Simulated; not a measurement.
# CH₆BFO: geometry relaxation

System: CH₆BFO.
Method: RKS PBE0/def2-mTZVP.

The input holds or restrains some coordinates. It belongs to a series of runs on one base structure; here: pulled along the bonds that form and break, towards end B. Figures and captions count atoms from 1; the log counts them from 0 in places.

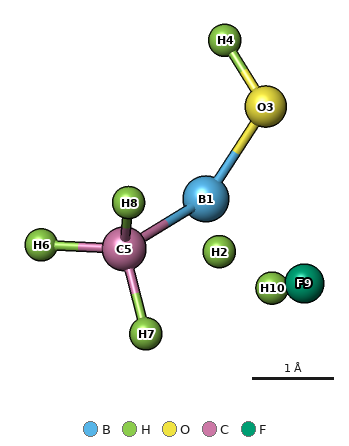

Fig. 1: The starting structure (ball-and-stick view, seen at a tilt; atoms are numbered from 1 in the order of the input). Bond lengths as drawn: B–C 1.60 Å, B–O 1.41 Å, C–H 1.11 Å and H–O 1.01 Å.

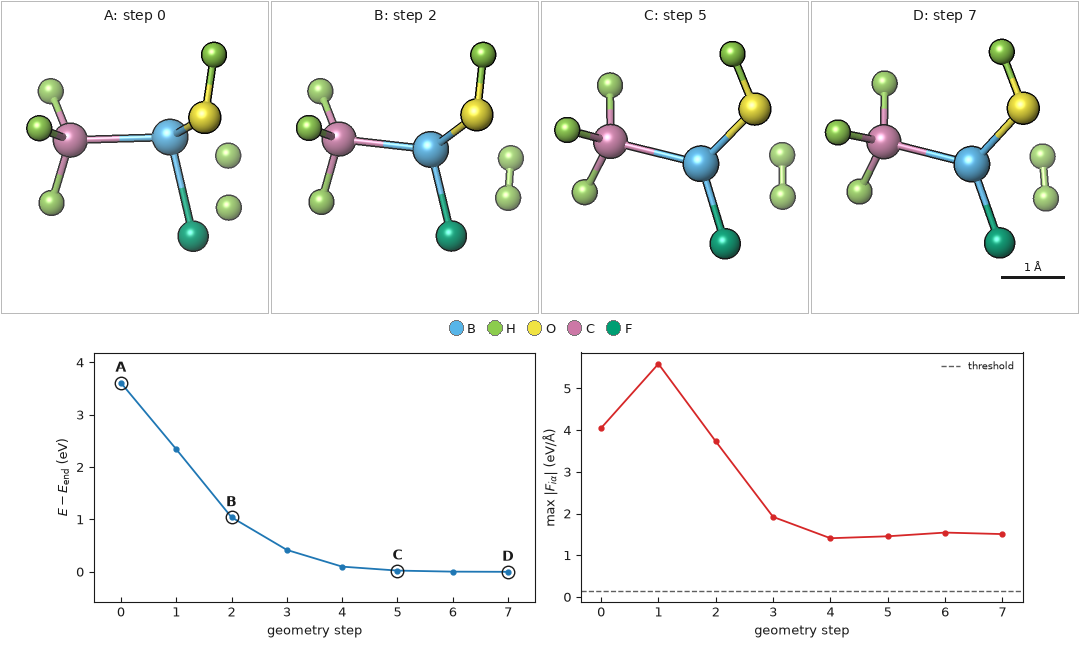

Fig. 2: Frames of the restrained relaxation (ball-and-stick view, seen at a tilt) above the curves, on which the letters mark them (the first geometry is step 0 here and step 1 in the log).

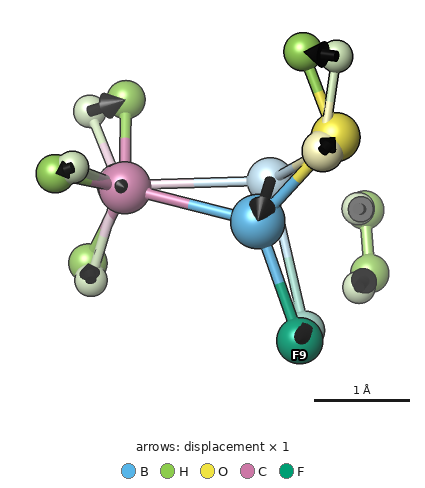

Fig. 3: Start (faint) and end (solid) with the displacements as black arrows, at true length (ball-and-stick view, seen at a tilt). The two geometries are laid on each other by the best rigid fit. Over 7 geometry steps the energy falls by 3.612 eV. The largest force component goes from 4.1 to 1.5 eV/Å. B1 moves most after the best rigid fit: 0.69 Å. By element the largest moves are B 0.69 Å, F 0.51 Å, H 0.47 Å, O 0.23 Å, C 0.12 Å. Among the contacts that change: B1–F9 1.620 → 1.330 Å, H2–H10 0.869 → 0.708 Å, B1–O3 1.410 → 1.356 Å, O3–H4 1.010 → 0.962 Å. Among the angles that change: C5–B1–F9 101.3° → 120.4°, O3–B1–F9 96.8° → 115.0°, O3–B1–C5 120.0° → 124.5°. (Atoms are counted from 1 in the order of the input.)

The input that produced these results follows, with the program's output.

**The input**
```yaml
crystal:
  periodic: [false, false, false]
  atoms:
    - { symbol: B, position_ang: [0.0, 0.0, 0.0] }
    - { symbol: H, position_ang: [0.0, 0.0, 1.54] }
    - { symbol: O, position_ang: [1.2211, 0.0, -0.705] }
    - { symbol: H, position_ang: [1.5209, -0.9519, -0.8599] }
    - { symbol: C, position_ang: [-1.3856, 0.0, -0.8] }
    - { symbol: H, position_ang: [-1.9458, -0.9305, -0.5708] }
    - { symbol: H, position_ang: [-1.9898, 0.8797, -0.4946] }
    - { symbol: H, position_ang: [-1.1839, 0.0508, -1.8903] }
    - { symbol: F, position_ang: [0.0726, 1.5356, 0.5108] }
    - { symbol: H, position_ang: [0.041, 0.8666, 1.4996] }
basis:
  gaussian: { orbitals: def2-mTZVP }
hamiltonian:
  xc: pbe0
relax:
  f_tol: 0.15
  max_steps: 25
  restrain:
    - { distance: [0, 8], at: 1.32, k: 30.0 }
    - { distance: [9, 1], at: 0.66, k: 30.0 }
    - { distance: [0, 1], at: 2.39, k: 30.0 }
    - { distance: [9, 8], at: 2.12, k: 30.0 }
```

Launch command:
```bash
dft run input.yaml --threads 2 --pin off --max-ram 3072MiB --backend cpu --events-out ev --progress --plain --runs-dir out
```

**What the program printed**
```
The last accepted step is kept in [file] (removed where the run ends without a failure and the disk answers)
Engine: dft, aarch64-unknown-linux-gnu
Functional definition: PBE0
  parameter a = 0.25
  parameter kappa = 0.804
  parameter beta = 0.06672455060314922
  exchange = (1 - a)*pbe_x(kappa = kappa, mu = beta*pi^2/3) + a*exact_x
  correlation = pbe_c(beta = beta)
1009 factors; integrals over basis functions are off by at most 6.0e-4 eV
mean field evaluation 1: about -6560.6268 eV, gradient 6.8e1 eV
mean field evaluation 2: about -6549.8503 eV, gradient 1.0e2 eV
mean field evaluation 4: about -6569.0787 eV, gradient 3.9e0 eV
mean field evaluation 8: about -6569.1639 eV, gradient 2.3e-1 eV
mean field evaluation 16: about -6569.1640 eV, gradient 2.6e-5 eV
mean field -6569.16398273 eV, -241.4123236259 hartree, gradient 2.6e-5 eV, S^2 0.000000; 0 other end points of the search recorded, 0 dependent functions left out
the calculation of the forces begins
reference -6569.16401264 eV, -241.4123247253 hartree; 17, 17 occupied and 82, 82 virtual orbitals, 1009 factors
relax step   1: F+E_penalty+E_count = -6569.16398273 eV  Δ(F+E_penalty+E_count) = +0.000e0 eV  max|allowed force component| = 4.050e0 eV/Å  E_restraint = 25.69383168 eV  max|allowed force component, restraints' pulls added| = 2.645e1 eV/Å  Δτ_max = 0.0000 Å  (27 SCF iters, accepted)
  distance B 0 - F 8 = 1.6200 Å
  distance H 9 - H 1 = 0.8685 Å
  distance B 0 - H 1 = 1.5400 Å
  distance H 9 - F 8 = 1.1943 Å
these checks for a lower state are left out or cut short: starts, cluster_reference, orbital_swaps, neighbouring_geometries, increment
1009 factors; integrals over basis functions are off by at most 5.9e-4 eV
mean field -6570.43270719 eV, -241.4589483899 hartree, gradient 1.8e-5 eV, S^2 0.000000; 0 other end points of the search recorded, 0 dependent functions left out
the calculation of the forces begins
reference -6570.43273744 eV, -241.4589495015 hartree; 17, 17 occupied and 82, 82 virtual orbitals, 1009 factors
relax step   2: F+E_penalty+E_count = -6570.43270719 eV  Δ(F+E_penalty+E_count) = -1.269e0 eV  max|allowed force component| = 5.590e0 eV/Å  E_restraint = 10.81738986 eV  max|allowed force component, restraints' pulls added| = 1.952e1 eV/Å  Δτ_max = 0.1981 Å  (34 SCF iters, accepted)
  distance B 0 - F 8 = 1.5476 Å
  distance H 9 - H 1 = 0.7830 Å
  distance B 0 - H 1 = 1.8800 Å
  distance H 9 - F 8 = 1.4922 Å
these checks for a lower state are left out or cut short: starts, cluster_reference, orbital_swaps, neighbouring_geometries, increment
1009 factors; integrals over basis functions are off by at most 5.9e-4 eV
mean field evaluation 32: about -6571.7334 eV, gradient 1.4e-5 eV
mean field -6571.73340754 eV, -241.5067482461 hartree, gradient 1.3e-5 eV, S^2 0.000000; 0 other end points of the search recorded, 0 dependent functions left out
the calculation of the forces begins
reference -6571.73343765 eV, -241.5067493527 hartree; 17, 17 occupied and 82, 82 virtual orbitals, 1009 factors
relax step   3: F+E_penalty+E_count = -6571.73340754 eV  Δ(F+E_penalty+E_count) = -1.301e0 eV  max|allowed force component| = 3.731e0 eV/Å  E_restraint = 2.21840025 eV  max|allowed force component, restraints' pulls added| = 9.160e0 eV/Å  Δτ_max = 0.1950 Å  (34 SCF iters, accepted)
  distance B 0 - F 8 = 1.4162 Å
  distance H 9 - H 1 = 0.6876 Å
  distance B 0 - H 1 = 2.1621 Å
  distance H 9 - F 8 = 1.8269 Å
these checks for a lower state are left out or cut short: starts, cluster_reference, orbital_swaps, neighbouring_geometries, increment
1009 factors; integrals over basis functions are off by at most 5.9e-4 eV
mean field -6572.35697699 eV, -241.5296640008 hartree, gradient 2.3e-5 eV, S^2 0.000000; 0 other end points of the search recorded, 0 dependent functions left out
the calculation of the forces begins
reference -6572.35700731 eV, -241.5296651150 hartree; 17, 17 occupied and 82, 82 virtual orbitals, 1009 factors
relax step   4: F+E_penalty+E_count = -6572.35697699 eV  Δ(F+E_penalty+E_count) = -6.236e-1 eV  max|allowed force component| = 1.920e0 eV/Å  E_restraint = 0.04218532 eV  max|allowed force component, restraints' pulls added| = 2.589e0 eV/Å  Δτ_max = 0.1973 Å  (28 SCF iters, accepted)
  distance B 0 - F 8 = 1.3068 Å
  distance H 9 - H 1 = 0.7065 Å
  distance B 0 - H 1 = 2.3957 Å
  distance H 9 - F 8 = 2.0989 Å
these checks for a lower state are left out or cut short: starts, cluster_reference, orbital_swaps, neighbouring_geometries, increment
1009 factors; integrals over basis functions are off by at most 6.3e-4 eV
mean field -6572.67628442 eV, -241.5413983324 hartree, gradient 1.3e-5 eV, S^2 0.000000; 0 other end points of the search recorded, 0 dependent functions left out
the calculation of the forces begins
reference -6572.67631472 eV, -241.5413994460 hartree; 17, 17 occupied and 82, 82 virtual orbitals, 1009 factors
relax step   5: F+E_penalty+E_count = -6572.67628442 eV  Δ(F+E_penalty+E_count) = -3.193e-1 eV  max|allowed force component| = 1.409e0 eV/Å  E_restraint = 0.06853044 eV  max|allowed force component, restraints' pulls added| = 1.370e0 eV/Å  Δτ_max = 0.1915 Å  (28 SCF iters, accepted)
  distance B 0 - F 8 = 1.3507 Å
  distance H 9 - H 1 = 0.7105 Å
  distance B 0 - H 1 = 2.4103 Å
  distance H 9 - F 8 = 2.1458 Å
these checks for a lower state are left out or cut short: starts, cluster_reference, orbital_swaps, neighbouring_geometries, increment
1009 factors; integrals over basis functions are off by at most 5.9e-4 eV
mean field -6572.75174371 eV, -241.5441714101 hartree, gradient 1.7e-5 eV, S^2 0.000000; 0 other end points of the search recorded, 0 dependent functions left out
the calculation of the forces begins
reference -6572.75177364 eV, -241.5441725102 hartree; 17, 17 occupied and 82, 82 virtual orbitals, 1009 factors
relax step   6: F+E_penalty+E_count = -6572.75174371 eV  Δ(F+E_penalty+E_count) = -7.546e-2 eV  max|allowed force component| = 1.456e0 eV/Å  E_restraint = 0.04381176 eV  max|allowed force component, restraints' pulls added| = 4.131e-1 eV/Å  Δτ_max = 0.2000 Å  (28 SCF iters, accepted)
  distance B 0 - F 8 = 1.3315 Å
  distance H 9 - H 1 = 0.7089 Å
  distance B 0 - H 1 = 2.4010 Å
  distance H 9 - F 8 = 2.1367 Å
these checks for a lower state are left out or cut short: starts, cluster_reference, orbital_swaps, neighbouring_geometries, increment
1009 factors; integrals over basis functions are off by at most 6.1e-4 eV
mean field -6572.77188555 eV, -241.5449116093 hartree, gradient 1.7e-5 eV, S^2 0.000000; 0 other end points of the search recorded, 0 dependent functions left out
the calculation of the forces begins
reference -6572.77191581 eV, -241.5449127211 hartree; 17, 17 occupied and 82, 82 virtual orbitals, 1009 factors
relax step   7: F+E_penalty+E_count = -6572.77188555 eV  Δ(F+E_penalty+E_count) = -2.014e-2 eV  max|allowed force component| = 1.545e0 eV/Å  E_restraint = 0.03928126 eV  max|allowed force component, restraints' pulls added| = 1.599e-1 eV/Å  Δτ_max = 0.1179 Å  (29 SCF iters, accepted)
  distance B 0 - F 8 = 1.3308 Å
  distance H 9 - H 1 = 0.7077 Å
  distance B 0 - H 1 = 2.3996 Å
  distance H 9 - F 8 = 2.1315 Å
these checks for a lower state are left out or cut short: starts, cluster_reference, orbital_swaps, neighbouring_geometries, increment
1009 factors; integrals over basis functions are off by at most 6.2e-4 eV
mean field evaluation 64: about -6572.7754 eV, gradient 2.8e-1 eV
mean field -6572.77554698 eV, -241.5450461644 hartree, gradient 1.3e-5 eV, S^2 0.000000; 0 other end points of the search recorded, 0 dependent functions left out
the calculation of the forces begins
reference -6572.77557711 eV, -241.5450472716 hartree; 17, 17 occupied and 82, 82 virtual orbitals, 1009 factors
relax step   8: F+E_penalty+E_count = -6572.77554698 eV  Δ(F+E_penalty+E_count) = -3.661e-3 eV  max|allowed force component| = 1.508e0 eV/Å  E_restraint = 0.03865369 eV  max|allowed force component, restraints' pulls added| = 6.050e-2 eV/Å  Δτ_max = 0.0905 Å  (29 SCF iters, accepted)
  distance B 0 - F 8 = 1.3298 Å
  distance H 9 - H 1 = 0.7080 Å
  distance B 0 - H 1 = 2.3970 Å
  distance H 9 - F 8 = 2.1313 Å
1009 factors; integrals over basis functions are off by at most 6.2e-4 eV
mean field -6572.77554698 eV, -241.5450461644 hartree, gradient 1.3e-5 eV, S^2 0.000000; 1 other end points of the search recorded, 0 dependent functions left out
the calculation of the forces begins
reference -6572.77557711 eV, -241.5450472716 hartree; 17, 17 occupied and 82, 82 virtual orbitals, 1009 factors
Total energy: -6572.77557711 eV, -241.5450472716 hartree
Atom 0 at     0.132687     0.546153    -0.410721 Å, force    -0.039549    -0.234966    -0.254174 eV/Å
Atom 1 at    -0.151480    -0.070565     1.888083 Å, force    -0.180561    -1.508448     0.285026 eV/Å
Atom 2 at     1.278358    -0.160654    -0.575528 Å, force     0.035322    -0.011092    -0.005654 eV/Å
Atom 3 at     1.132813    -1.037584    -0.942255 Å, force     0.005467     0.000092    -0.027183 eV/Å
Atom 4 at    -1.291293     0.040753    -0.829610 Å, force    -0.006060     0.011622    -0.057832 eV/Å
Atom 5 at    -1.472885    -0.999099    -0.544129 Å, force     0.010351    -0.012602     0.015478 eV/Å
Atom 6 at    -2.090141     0.651170    -0.406367 Å, force     0.010172     0.005113     0.016594 eV/Å
Atom 7 at    -1.399120     0.083071    -1.919007 Å, force    -0.019037     0.007793    -0.023049 eV/Å
Atom 8 at     0.291633     1.763494     0.100430 Å, force     0.098358     0.474060    -0.212712 eV/Å
Atom 9 at    -0.080072     0.633560     1.868906 Å, force     0.085537     1.268427     0.263505 eV/Å
Dipole moment:    -0.244048    -0.460746    -0.205680 e Å
```

**Trajectory as extended XYZ (Å, eV, eV/Å), 8 frames, from step=1 to step=8**
```
10
Properties=species:S:1:pos:R:3:forces:R:3 step=1 energy=-6569.16398
B     0.0000    0.0000    0.0000    0.6994   4.0504  -1.3033
H     0.0000    0.0000    1.5400   -0.0976  -3.1228   0.3775
O     1.2211    0.0000   -0.7050   -0.1657  -3.5705   1.3599
H     1.5209   -0.9519   -0.8599   -0.4049   1.8872  -0.0923
C    -1.3856    0.0000   -0.8000   -0.2065  -1.3978   0.8561
H    -1.9458   -0.9305   -0.5708   -0.2009   0.5084  -0.4418
H    -1.9898    0.8797   -0.4946    0.3091  -0.6339  -0.1231
H    -1.1839    0.0508   -1.8903   -0.0396  -0.0941   0.6572
F     0.0726    1.5356    0.5108    0.0892   2.0947  -0.6185
H     0.0410    0.8666    1.4996    0.0174   0.2785  -0.6717
10
Properties=species:S:1:pos:R:3:forces:R:3 step=2 energy=-6570.43271
B     0.0014    0.1139   -0.1381    1.3983   5.5905  -1.3180
H    -0.0003   -0.0123    1.7377   -0.0347  -0.8299   0.8068
O     1.2486   -0.0181   -0.7131   -0.4752  -2.3870   1.3398
H     1.5157   -0.9504   -0.8612   -0.1749   0.7449  -0.2986
C    -1.3991   -0.0088   -0.8082   -0.4160  -1.1245   0.6916
H    -1.9502   -0.9302   -0.5741   -0.1349   0.2140  -0.3521
H    -1.9888    0.8718   -0.4969    0.1946  -0.5432  -0.1576
H    -1.1884    0.0484   -1.8873   -0.2252  -0.1161   0.2403
F     0.0754    1.5767    0.3616   -0.0831  -0.5325  -1.5639
H     0.0360    0.7593    1.6094   -0.0489  -1.0162   0.6117
10
Properties=species:S:1:pos:R:3:forces:R:3 step=3 energy=-6571.73341
B     0.0137    0.2579   -0.2689    0.7995   3.7306  -0.6725
H    -0.0004   -0.0247    1.8745   -0.1282  -2.8017   0.9595
O     1.2604   -0.0375   -0.7030    0.2148  -1.1412   0.6839
H     1.5085   -0.9520   -0.8636   -0.2390  -0.0871  -0.2674
C    -1.4056   -0.0182   -0.8062   -0.1654  -0.3932   0.1868
H    -1.9503   -0.9313   -0.5754    0.0440  -0.0851  -0.1380
H    -1.9875    0.8643   -0.5000   -0.0667  -0.4767  -0.2280
H    -1.1947    0.0447   -1.8843   -0.5156  -0.1270  -0.0081
F     0.0758    1.5943    0.1959   -0.0378  -0.6925  -0.6803
H     0.0306    0.6527    1.7608    0.0945   2.0739   0.1640
10
Properties=species:S:1:pos:R:3:forces:R:3 step=4 energy=-6572.35698
B     0.0384    0.4095   -0.3928    0.6579  -1.1214  -0.4939
H    -0.0064   -0.0811    1.9517   -0.0854  -1.6012   0.3342
O     1.2939   -0.0612   -0.6704   -0.2189  -0.0153   0.3333
H     1.4741   -0.9780   -0.8751   -0.4371  -0.2065  -0.1882
C    -1.4011   -0.0194   -0.8139    0.4128   0.3569  -0.3578
H    -1.9176   -0.9422   -0.5691    0.3182  -0.1873   0.0747
H    -2.0114    0.8399   -0.5193   -0.2644  -0.2921  -0.1652
H    -1.2457    0.0354   -1.9018   -0.6342  -0.1601  -0.1589
F     0.0961    1.6233    0.0879    0.1913   1.9205   0.3578
H     0.0301    0.6242    1.9326    0.0600   1.3064   0.2641
10
Properties=species:S:1:pos:R:3:forces:R:3 step=5 energy=-6572.67628
B     0.0780    0.4991   -0.4125    0.1258   0.1515   0.1642
H    -0.0247   -0.1194    1.9149   -0.1083  -1.4092   0.2581
O     1.2868   -0.0920   -0.5833    0.1058  -0.4772  -0.0318
H     1.3387   -1.0204   -0.8618   -0.3817   0.5458   0.0314
C    -1.3554    0.0094   -0.8365   -0.0623   0.4491  -0.6435
H    -1.7352   -0.9716   -0.5188    0.3478   0.2170  -0.0181
H    -2.0776    0.7851   -0.5403    0.0705  -0.3347   0.0269
H    -1.3590    0.0287   -1.9500   -0.1233  -0.2052   0.4424
F     0.1777    1.7418    0.1073   -0.0225  -0.1072  -0.4933
H     0.0212    0.5896    1.9107    0.0484   1.1700   0.2639
10
Properties=species:S:1:pos:R:3:forces:R:3 step=6 energy=-6572.75174
B     0.0879    0.5221   -0.3686   -0.2312   0.0085  -0.6875
H    -0.0214   -0.0826    1.9524   -0.1363  -1.4556   0.3462
O     1.2406   -0.1784   -0.4710    0.2203   0.2637   0.0681
H     1.1580   -1.0032   -0.9457   -0.1002  -0.3401  -0.0633
C    -1.3205    0.0415   -0.8791    0.1746   0.1880   0.3180
H    -1.5506   -0.9704   -0.5723   -0.0547  -0.4131   0.0854
H    -2.1186    0.6803   -0.5023   -0.0411   0.0811  -0.0409
H    -1.3704    0.0550   -1.9661    0.0038   0.0549  -0.2265
F     0.2151    1.7645    0.0933    0.1218   0.3593  -0.0023
H     0.0304    0.6215    1.8891    0.0430   1.2533   0.2029
10
Properties=species:S:1:pos:R:3:forces:R:3 step=7 energy=-6572.77189
B     0.1116    0.5293   -0.3962    0.1335  -0.1416  -0.3910
H    -0.0925   -0.0440    1.9249   -0.1131  -1.5447   0.2203
O     1.2612   -0.1654   -0.5863    0.0716  -0.0240   0.0677
H     1.1285   -1.0313   -0.9833   -0.0243   0.0200  -0.0115
C    -1.2990    0.0332   -0.8532   -0.1599   0.0659   0.0131
H    -1.5036   -0.9997   -0.5566    0.0015   0.0079  -0.0012
H    -2.1008    0.6651   -0.4631    0.0238  -0.0639  -0.0170
H    -1.3690    0.0637   -1.9473   -0.0125  -0.0082   0.0267
F     0.2698    1.7372    0.1397    0.0562   0.4207  -0.2260
H    -0.0558    0.6623    1.9512    0.0233   1.2678   0.3189
10
Properties=species:S:1:pos:R:3:forces:R:3 step=8 energy=-6572.77555
B     0.1327    0.5462   -0.4107   -0.0395  -0.2350  -0.2542
H    -0.1515   -0.0706    1.8881   -0.1806  -1.5084   0.2850
O     1.2784   -0.1607   -0.5755    0.0353  -0.0111  -0.0057
H     1.1328   -1.0376   -0.9423    0.0055   0.0001  -0.0272
C    -1.2913    0.0408   -0.8296   -0.0061   0.0116  -0.0578
H    -1.4729   -0.9991   -0.5441    0.0104  -0.0126   0.0155
H    -2.0901    0.6512   -0.4064    0.0102   0.0051   0.0166
H    -1.3991    0.0831   -1.9190   -0.0190   0.0078  -0.0230
F     0.2916    1.7635    0.1004    0.0984   0.4741  -0.2127
H    -0.0801    0.6336    1.8689    0.0855   1.2684   0.2635
```

**Summary**

```tsv
quantity	value
outcome	converged under the restraints of the input
total energy	−6572.7756 eV
mean-field energy	−6572.7756 eV
largest force (length of the vector) at the end, held atoms and coordinates included	1.546 eV/Å
hardware	2 threads of Arm Neoverse V2, 24 GiB of memory available, shared host
wall time	17 s (CPU time 32 s)
peak memory	0.18 GiB
```
